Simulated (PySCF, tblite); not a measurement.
# C₂H₆SeSi₂: protonation, NMR shifts, part 3 of 4

tblite 0.8.0 and PySCF 2.14.0. Atoms count from 0. The steps go on from the part before.

### Step 15. Single point (C₂H₇SeSi₂+, C#C[SiH2][SeH+][SiH3]): PBE0-D3(BJ)/def2-TZVP

Geometry: PBE0-D3(BJ)/def2-SVP.

Job settings and geometry (Å):

```
{"job": {"kind": "sp", "xc": "PBE0", "basis": "def2-TZVP", "d3": "d3bj", "grid": 2}, "charge": 1, "multiplicity": 1}
C      1.641851    -1.687210     0.653340
C      1.480903    -0.510417     0.385290
Si     1.300243     1.245614     0.030312
Se    -0.711422     1.472278    -1.283244
Si    -1.972831    -0.323044    -0.303116
H      1.794760    -2.728167     0.895682
H      0.941085     2.072269     1.205457
H      2.323343     1.813026    -0.876721
H     -3.326776    -0.098242    -0.861242
H     -1.304620    -1.563778    -0.756650
H     -1.839660    -0.026756     1.143701
H     -0.211242     0.688016    -2.429697
```

Log:

```text
coarse grid: 47824 points
cycle   1  E = -3060.0338511987  dE = -4.352e-01  |g| = 4.999e-01  |ddm| = 2.900e+00
cycle   2  E = -3060.0327408783  dE =  1.110e-03  |g| = 4.857e-01  |ddm| = 7.896e-01
cycle   3  E = -3060.0819494447  dE = -4.921e-02  |g| = 6.225e-02  |ddm| = 4.047e-01
cycle   4  E = -3060.0826359489  dE = -6.865e-04  |g| = 4.406e-02  |ddm| = 7.929e-02
cycle   5  E = -3060.0830637386  dE = -4.278e-04  |g| = 1.828e-02  |ddm| = 3.036e-02
cycle   6  E = -3060.0831488760  dE = -8.514e-05  |g| = 2.797e-03  |ddm| = 1.353e-02
cycle   7  E = -3060.0831509119  dE = -2.036e-06  |g| = 6.758e-04  |ddm| = 3.098e-03
final grid: 96952 points
cycle   8  E = -3060.0831411358  dE = -3.204e-08  |g| = 7.281e-04  |ddm| = 3.988e-03
cycle   9  E = -3060.0831410683  dE =  6.755e-08  |g| = 9.022e-04  |ddm| = 1.238e-03
cycle  10  E = -3060.0831412282  dE = -1.600e-07  |g| = 2.709e-04  |ddm| = 6.968e-04
cycle  11  E = -3060.0831412470  dE = -1.877e-08  |g| = 1.386e-05  |ddm| = 1.420e-04
cycle  12  E = -3060.0831412471  dE = -5.821e-11  |g| = 4.658e-06  |ddm| = 1.776e-05
converged SCF energy = -3060.0831412471
```

Run time: 26 s. Hardware: 1 thread of Arm Neoverse N1, shared host; peak memory 0.75 GiB.

### Step 16. Single point (C2H7SeSi2+, C#C[SiH2][SeH+][SiH3]): PBE0-D3(BJ)/def2-TZVP in ethanol

Geometry: PBE0-D3(BJ)/def2-SVP.

The job, as its differences from that of step 15:

```diff
@@ -1,2 +1,2 @@
-{"job": {"kind": "sp", "xc": "PBE0", "basis": "def2-TZVP", "d3": "d3bj", "grid": 2}, "charge": 1, "multiplicity": 1}
+{"job": {"kind": "sp", "xc": "PBE0", "basis": "def2-TZVP", "d3": "d3bj", "grid": 2, "solvent": "ethanol"}, "charge": 1, "multiplicity": 1}
 C      1.641851    -1.687210     0.653340
```

Log:

```text
final grid: 96952 points
cycle   1  E = -3060.1623806865  dE = -8.369e-04  |g| = 3.093e-02  |ddm| = 2.536e-01
cycle   2  E = -3060.1619074440  dE =  4.732e-04  |g| = 5.358e-02  |ddm| = 6.587e-02
cycle   3  E = -3060.1626375284  dE = -7.301e-04  |g| = 9.047e-03  |ddm| = 3.376e-02
cycle   4  E = -3060.1626590852  dE = -2.156e-05  |g| = 1.641e-03  |ddm| = 7.258e-03
cycle   5  E = -3060.1626595714  dE = -4.862e-07  |g| = 4.679e-04  |ddm| = 1.658e-03
cycle   6  E = -3060.1626596146  dE = -4.319e-08  |g| = 6.939e-05  |ddm| = 7.102e-04
cycle   7  E = -3060.1626596158  dE = -1.181e-09  |g| = 2.053e-05  |ddm| = 1.214e-04
converged SCF energy = -3060.1626596158
```

It took 20 s on 1 thread of Arm Neoverse N1, shared host; peak memory 0.77 GiB.

### Step 17. Protonation: PBE0-D3(BJ)/def2-TZVP

This step combines the energies above: geometries from PBE0-D3(BJ)/def2-SVP, zero-point and thermal terms from GFN2-xTB.

Job settings and geometry (Å):

```
{"job": {"kind": "pa", "geom": {"xc": "PBE0", "basis": "def2-SVP", "d3": "d3bj", "grid": 1}, "level": {"xc": "PBE0", "basis": "def2-TZVP", "d3": "d3bj", "solvents": ["ethanol"]}}, "charge": 0, "multiplicity": 1}
C      1.837976    -1.582328     0.757219
C      1.548273    -0.440139     0.451979
Si     1.053279     1.253766    -0.034439
Se    -0.615967     1.168222    -1.587428
Si    -1.946353    -0.219839    -0.342744
H      2.098850    -2.591296     1.024779
H      0.607232     1.981147     1.187769
H      2.192383     1.962183    -0.679889
H     -3.319406    -0.098771    -0.911510
H     -1.487334    -1.635738    -0.428134
H     -1.938757     0.216967     1.085562
```

Output (the driver's rows laid out field by field):

```text
protonation site by site, PBE0-D3(BJ)/def2-TZVP // PBE0-D3(BJ)/def2-SVP

row 1
  formula                 C2H7SeSi2
  charge                  1
  multiplicity            1
  smiles                  C=C1[SiH2][Se@+]1[SiH3]
  kept                    no
  pieces                  1
  point_group             C1
  atom                    0
  element                 C
  bonds                   0 1; 0 5; 0 11; 1 2; 1 3; 2 3; 2 6; 2 7; 3 4; 4 8; 4 9; 4 10
  electronic              866.7
  enthalpy                845.16
  free_energy             812.95
  solution                ethanol 999.43
  share_gas               1.0
  share_solution          ethanol 0.9999

row 2
  formula                 C2H7SeSi2
  charge                  1
  multiplicity            1
  smiles                  C#C[SiH2][SeH+][SiH3]
  kept                    yes
  pieces                  1
  point_group             C1
  atom                    3
  element                 Se
  electronic              819.3
  enthalpy                806.94
  free_energy             779.2
  solution                ethanol 976.66
  share_gas               1.223e-06
  share_solution          ethanol 0.0001025
```

Wall time 9.4 min (1 thread of Arm Neoverse N1, shared host); peak memory 0.77 GiB.

Energy given off on adding a proton (kJ/mol, gas phase, 298 K for the thermal columns):

```
site                               product  electronic  enthalpy  free energy
  C0  C=C1[SiH2][Se@+]1[SiH3] (rearranged)       866.7     845.2        813.0
 Se3                 C#C[SiH2][SeH+][SiH3]       819.3     806.9        779.2
```

Free energies in a continuum (kJ/mol, same sign; the bare proton is left unsolvated, so these are no solution acidities or basicities): ethanol: C0 999.4, Se3 976.7.

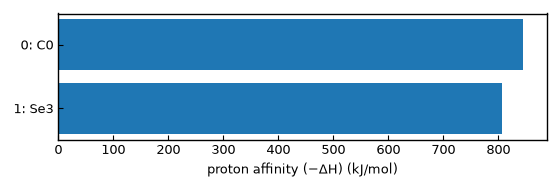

Energy given off on adding a proton, as enthalpies.

### Step 18. NMR shifts: GIAO PBE0/pcSseg-1

The job, as its differences from that of step 17:

```diff
@@ -1,2 +1,2 @@
-{"job": {"kind": "pa", "geom": {"xc": "PBE0", "basis": "def2-SVP", "d3": "d3bj", "grid": 1}, "level": {"xc": "PBE0", "basis": "def2-TZVP", "d3": "d3bj", "solvents": ["ethanol"]}}, "charge": 0, "multiplicity": 1}
+{"job": {"kind": "nmr", "xc": "PBE0", "basis": "pcSseg-1", "pop": false}, "charge": 0, "multiplicity": 1}
 C      1.837976    -1.582328     0.757219
```

With the program's defaults for keys left out, this is: GIAO PBE0/pcSseg-1 NMR shielding, non-relativistic, gas phase.

Log:

```text
coarse grid: 45352 points
cycle   1  E = -3059.3839979176  dE = -7.813e-01  |g| = 7.235e-01  |ddm| = 3.271e+00
cycle   2  E = -3059.3900891277  dE = -6.091e-03  |g| = 4.559e-01  |ddm| = 8.121e-01
cycle   3  E = -3059.4178713349  dE = -2.778e-02  |g| = 1.739e-01  |ddm| = 4.617e-01
cycle   4  E = -3059.4233609779  dE = -5.490e-03  |g| = 9.036e-02  |ddm| = 1.594e-01
cycle   5  E = -3059.4254002940  dE = -2.039e-03  |g| = 1.334e-02  |ddm| = 7.170e-02
cycle   6  E = -3059.4254466945  dE = -4.640e-05  |g| = 1.410e-03  |ddm| = 1.347e-02
cycle   7  E = -3059.4254470621  dE = -3.675e-07  |g| = 5.011e-04  |ddm| = 2.292e-03
final grid: 91576 points
cycle   8  E = -3059.4253776955  dE = -1.361e-08  |g| = 5.746e-04  |ddm| = 2.110e-03
cycle   9  E = -3059.4253776354  dE =  6.016e-08  |g| = 7.521e-04  |ddm| = 1.580e-03
cycle  10  E = -3059.4253777943  dE = -1.589e-07  |g| = 2.022e-04  |ddm| = 8.085e-04
cycle  11  E = -3059.4253778051  dE = -1.086e-08  |g| = 1.311e-05  |ddm| = 1.527e-04
cycle  12  E = -3059.4253778052  dE = -5.002e-11  |g| = 3.140e-06  |ddm| = 1.867e-05
converged SCF energy = -3059.4253778052

GIAO shielding tensors (ppm)
atom      isotropic    diamagn.    paramagn.     s11        s22        s33       span
  0 C       75.719     261.529    -185.811     -8.187     -0.339    235.682    243.869
  1 C      101.281     260.790    -159.509      1.560     12.074    290.209    288.649
  2 Si     404.786     879.184    -474.398    366.015    396.207    452.135     86.120
  3 Se    2398.019    3004.362    -606.344   2303.469   2368.873   2521.715    218.247
  4 Si     402.907     878.948    -476.041    359.418    393.800    455.503     96.086
  5 H       28.582      32.036      -3.454     23.582     24.048     38.115     14.533
  6 H       26.259      27.749      -1.490     21.850     24.537     32.391     10.542
  7 H       26.188      26.535      -0.348     21.792     24.094     32.677     10.885
  8 H       26.538      27.820      -1.282     22.316     24.037     33.261     10.944
  9 H       26.493      29.441      -2.947     22.469     24.677     32.334      9.865
 10 H       26.683      28.959      -2.276     23.081     24.368     32.599      9.518
```

It took 24 s on 1 thread of Arm Neoverse N1, shared host; peak memory 0.85 GiB.

Shifts follow as δ = σ(reference) − σ, with reference shieldings (ppm) from runs at the same level and on the same kind of geometry: $^{1}$H TMS 31.27, $^{13}$C TMS 184.4, $^{29}$Si TMS 352.0, $^{77}$Se Me2Se 1770. The references are single molecules in the gas phase. Atoms listed in one row are averaged.

| atoms | environment | σ (ppm) | δ (ppm) |
| --- | --- | --- | --- |
| C0 | terminal alkyne carbon | 75.7 | 108.7 |
| C1 | alkyne carbon | 101.3 | 83.1 |
| H6, H7 | hydrogen on a silicon bonded to C, Se | 26.22 | 5.04 |
| H8, H9, H10 | hydrogen on a silicon bonded to Se | 26.57 | 4.70 |
| H5 | hydrogen on a terminal alkyne carbon | 28.58 | 2.69 |
| Si4 | silicon bonded to Se, 3 H | 402.9 | -50.9 |
| Si2 | silicon bonded to C, Se, 2 H | 404.8 | -52.8 |
| Se3 | selenium bonded to 2 Si | 2398 | -628 |

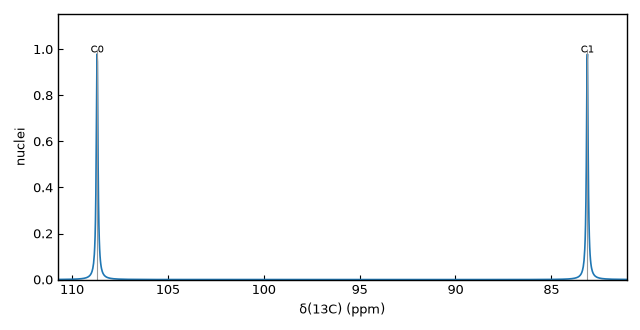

$^{13}$C lines at the computed shifts, without couplings. Lines are broadened to a width of 0.10 ppm (Lorentzian).

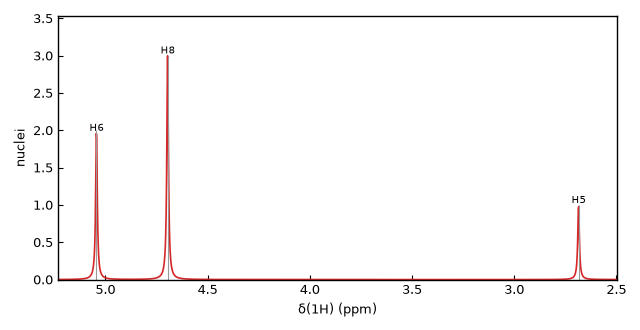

$^{1}$H lines at the computed shifts, without couplings. Lines are broadened to a width of 0.01 ppm (Lorentzian).

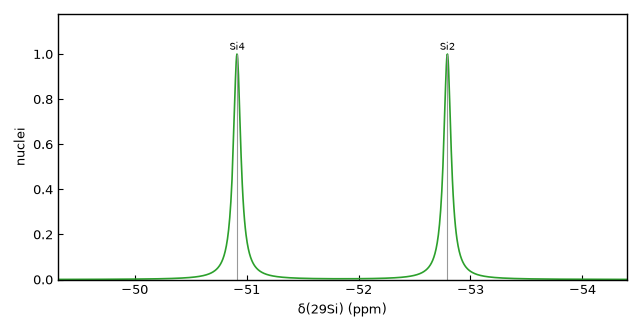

$^{29}$Si lines at the computed shifts, without couplings. Lines are broadened to a width of 0.08 ppm (Lorentzian).

### Step 19. NMR shifts (C2H7SeSi2+, C#C[SiH2][SeH+][SiH3]): GIAO PBE0/pcSseg-1

Job settings and geometry (Å):

```
{"job": {"kind": "nmr", "xc": "PBE0", "basis": "pcSseg-1", "pop": false}, "charge": 1, "multiplicity": 1}
C      1.641851    -1.687210     0.653340
C      1.480903    -0.510417     0.385290
Si     1.300243     1.245614     0.030312
Se    -0.711422     1.472278    -1.283244
Si    -1.972831    -0.323044    -0.303116
H      1.794760    -2.728167     0.895682
H      0.941085     2.072269     1.205457
H      2.323343     1.813026    -0.876721
H     -3.326776    -0.098242    -0.861242
H     -1.304620    -1.563778    -0.756650
H     -1.839660    -0.026756     1.143701
H     -0.211242     0.688016    -2.429697
```

Level: GIAO PBE0/pcSseg-1 NMR shielding, non-relativistic, gas phase.

Log:

```text
coarse grid: 47824 points
cycle   1  E = -3059.6787655866  dE = -5.491e-01  |g| = 7.896e-01  |ddm| = 3.306e+00
cycle   2  E = -3059.6812114204  dE = -2.446e-03  |g| = 6.061e-01  |ddm| = 1.100e+00
cycle   3  E = -3059.7320435929  dE = -5.083e-02  |g| = 1.141e-01  |ddm| = 6.392e-01
cycle   4  E = -3059.7343658504  dE = -2.322e-03  |g| = 5.062e-02  |ddm| = 1.574e-01
cycle   5  E = -3059.7349795991  dE = -6.137e-04  |g| = 1.914e-02  |ddm| = 4.438e-02
cycle   6  E = -3059.7350748813  dE = -9.528e-05  |g| = 2.908e-03  |ddm| = 1.644e-02
cycle   7  E = -3059.7350771944  dE = -2.313e-06  |g| = 8.938e-04  |ddm| = 3.777e-03
final grid: 96952 points
cycle   8  E = -3059.7350754128  dE =  2.120e-09  |g| = 9.672e-04  |ddm| = 2.390e-03
cycle   9  E = -3059.7350751930  dE =  2.197e-07  |g| = 1.325e-03  |ddm| = 1.973e-03
cycle  10  E = -3059.7350755805  dE = -3.875e-07  |g| = 4.459e-04  |ddm| = 1.200e-03
cycle  11  E = -3059.7350756306  dE = -5.008e-08  |g| = 1.446e-05  |ddm| = 2.822e-04
cycle  12  E = -3059.7350756306  dE = -4.729e-11  |g| = 3.149e-06  |ddm| = 2.236e-05
converged SCF energy = -3059.7350756306

GIAO shielding tensors (ppm)
atom      isotropic    diamagn.    paramagn.     s11        s22        s33       span
  0 C       58.188     260.279    -202.091    -28.599    -23.175    226.339    254.937
  1 C      112.416     260.916    -148.500     22.359     29.436    285.454    263.096
  2 Si     398.114     879.193    -481.079    379.404    401.066    413.872     34.468
  3 Se    2082.057    3004.527    -922.470   1940.665   1999.482   2306.025    365.361
  4 Si     389.055     878.724    -489.669    359.429    386.915    420.823     61.394
  5 H       27.448      30.955      -3.507     22.582     23.185     36.578     13.996
  6 H       25.773      26.714      -0.941     21.577     23.955     31.788     10.211
  7 H       25.587      25.826      -0.239     21.079     23.810     31.872     10.793
  8 H       25.919      26.872      -0.953     21.325     23.922     32.511     11.186
  9 H       25.960      29.338      -3.377     21.929     24.881     31.071      9.142
 10 H       26.197      28.619      -2.422     22.269     24.649     31.674      9.405
 11 H       28.013      29.623      -1.610     20.496     20.808     42.734     22.238
```

It took 27 s on 1 thread of Arm Neoverse N1, shared host; peak memory 0.85 GiB.

Shifts follow as δ = σ(reference) − σ, with reference shieldings (ppm) from runs at the same level and on the same kind of geometry: $^{1}$H TMS 31.27, $^{13}$C TMS 184.4, $^{29}$Si TMS 352.0, $^{77}$Se Me2Se 1770. The references are single molecules in the gas phase. Atoms listed in one row are averaged.

```csv
atoms,environment,σ (ppm),δ (ppm)
C0,"carbon bonded to C, H",58.2,126.2
C1,"carbon bonded to C, Si",112.4,72.0
"H6, H7","hydrogen on a silicon bonded to C, Se",25.68,5.59
"H8, H9, H10",hydrogen on a silicon bonded to Se,26.03,5.24
H5,hydrogen on a carbon bonded to C,27.45,3.82
H11,hydrogen on a selenium bonded to 2 Si,28.01,3.25
Si4,"silicon bonded to Se, 3 H",389.1,-37.1
Si2,"silicon bonded to C, Se, 2 H",398.1,-46.1
Se3,"selenium bonded to 2 Si, H",2082,-312
```

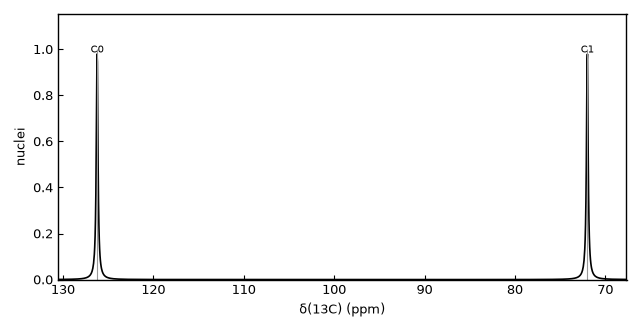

$^{13}$C lines at the computed shifts, without couplings. Lines are broadened to a width of 0.22 ppm (Lorentzian).

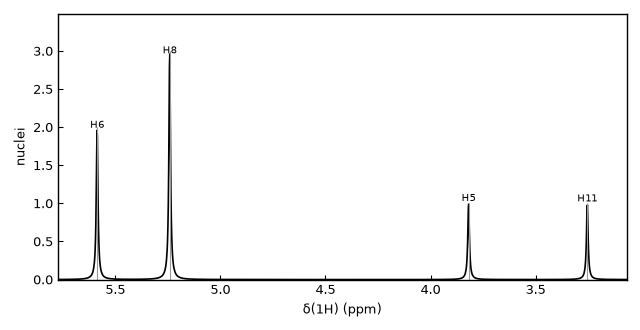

$^{1}$H lines at the computed shifts, without couplings. Lines are broadened to a width of 0.01 ppm (Lorentzian).

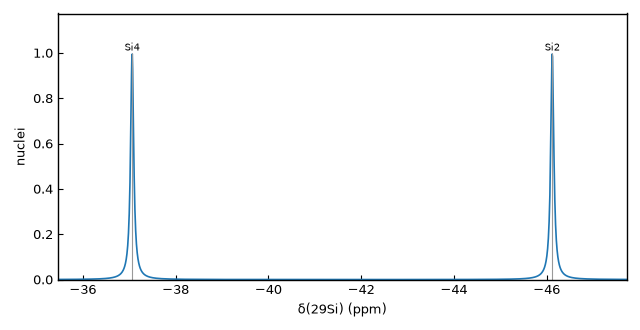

$^{29}$Si lines at the computed shifts, without couplings. Lines are broadened to a width of 0.08 ppm (Lorentzian).

### Step 20. Spectra of the species

Job settings and geometry (Å):

```
{"job": {"kind": "pa", "geom": {"xc": "PBE0", "basis": "def2-SVP", "d3": "d3bj", "grid": 1}, "level": {"xc": "PBE0", "basis": "def2-TZVP", "d3": "d3bj", "solvents": ["ethanol"]}, "spectra": true}, "charge": 0, "multiplicity": 1}
C      1.837976    -1.582328     0.757219
C      1.548273    -0.440139     0.451979
Si     1.053279     1.253766    -0.034439
Se    -0.615967     1.168222    -1.587428
Si    -1.946353    -0.219839    -0.342744
H      2.098850    -2.591296     1.024779
H      0.607232     1.981147     1.187769
H      2.192383     1.962183    -0.679889
H     -3.319406    -0.098771    -0.911510
H     -1.487334    -1.635738    -0.428134
H     -1.938757     0.216967     1.085562
```

Log:

```text
nmr C#C[SiH2][Se][SiH3] +0: GIAO PBE0/pcSseg-1 NMR shielding, non-relativistic, gas phase
nmr C#C[SiH2][SeH+][SiH3] +1: GIAO PBE0/pcSseg-1 NMR shielding, non-relativistic, gas phase
```

Wall time 52 s (1 thread of Arm Neoverse N1, shared host); peak memory 0.85 GiB.

This step only lists the spectra that were run on the species above.

### Step 21. Single point (C2H6SeSi2): B3LYP/def2-TZVP

Geometry: PBE0-D3(BJ)/def2-SVP.

The job, as its differences from that of step 20:

```diff
@@ -1,2 +1,2 @@
-{"job": {"kind": "pa", "geom": {"xc": "PBE0", "basis": "def2-SVP", "d3": "d3bj", "grid": 1}, "level": {"xc": "PBE0", "basis": "def2-TZVP", "d3": "d3bj", "solvents": ["ethanol"]}, "spectra": true}, "charge": 0, "multiplicity": 1}
+{"job": {"kind": "sp", "xc": "B3LYP", "basis": "def2-TZVP", "grid": 4}, "charge": 0, "multiplicity": 1}
 C      1.837976    -1.582328     0.757219
```

Log:

```text
coarse grid: 45352 points
cycle   1  E = -3060.4272912924  dE = -6.677e-01  |g| = 4.897e-01  |ddm| = 2.924e+00
cycle   2  E = -3060.4179414356  dE =  9.350e-03  |g| = 4.693e-01  |ddm| = 7.094e-01
cycle   3  E = -3060.4680041827  dE = -5.006e-02  |g| = 1.455e-01  |ddm| = 4.319e-01
cycle   4  E = -3060.4718855944  dE = -3.881e-03  |g| = 6.469e-02  |ddm| = 1.039e-01
cycle   5  E = -3060.4729665094  dE = -1.081e-03  |g| = 1.312e-02  |ddm| = 4.337e-02
cycle   6  E = -3060.4730036694  dE = -3.716e-05  |g| = 1.795e-03  |ddm| = 9.878e-03
cycle   7  E = -3060.4730044251  dE = -7.557e-07  |g| = 5.902e-04  |ddm| = 2.484e-03
final grid: 239488 points
cycle   8  E = -3060.4729410010  dE =  3.928e-08  |g| = 8.215e-04  |ddm| = 3.386e-03
cycle   9  E = -3060.4729408252  dE =  1.757e-07  |g| = 1.162e-03  |ddm| = 2.072e-03
cycle  10  E = -3060.4729412135  dE = -3.882e-07  |g| = 7.362e-05  |ddm| = 1.156e-03
cycle  11  E = -3060.4729412144  dE = -9.122e-10  |g| = 3.521e-05  |ddm| = 6.805e-05
converged SCF energy = -3060.4729412144
```

Run time: 33 s. Hardware: 1 thread of Arm Neoverse N1, shared host; peak memory 0.76 GiB.

(Continued in part 4 of 4.)
